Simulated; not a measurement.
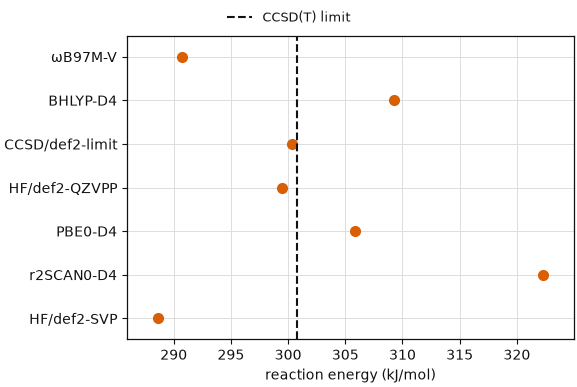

Electronic reaction energy of Si₂H₅OBr ([SiH3]O[SiH2]Br) → HBr (Br) + Si₂H₄O ([SiH]O[SiH3]) [singlet] (SMILES in brackets) at several levels (functionals in def2-TZVPP unless a basis is named), isolated molecules at PBE0-D4 triple-zeta geometries, minima by their frequencies, no zero-point or thermal terms. The line is frozen-core CCSD(T) at the basis limit (MP2 extrapolated from triple and quadruple zeta, plus CCSD(T) less MP2 in a smaller set). The distance of HF/def2-SVP to the limit includes basis error. The limit lies 11.7 kJ/mol from CCSD(T)/def2-TZVPP, so the line itself is uncertain by a part of that.

Which level comes closest to the line (CCSD(T) limit), and which misses most?

Closest CCSD/def2-limit (300.3 kJ/mol), against 300.8 kJ/mol; farthest r2SCAN0-D4 (322.3 kJ/mol).

Give the values.

```tsv
level	kJ/mol	less CCSD(T) limit
ωB97M-V	290.7	−10.1
BHLYP-D4	309.2	8.4
CCSD/def2-limit	300.3	−0.5
HF/def2-QZVPP	299.5	−1.3
PBE0-D4	305.8	5.0
r2SCAN0-D4	322.3	21.5
HF/def2-SVP	288.6	−12.2
CCSD(T) limit	300.8	0.0
```

Caveats: no scalar relativity up to krypton; outer-core shells are correlated without core-valence functions, which makes the correlated values less sure; one conformer of each flexible molecule.
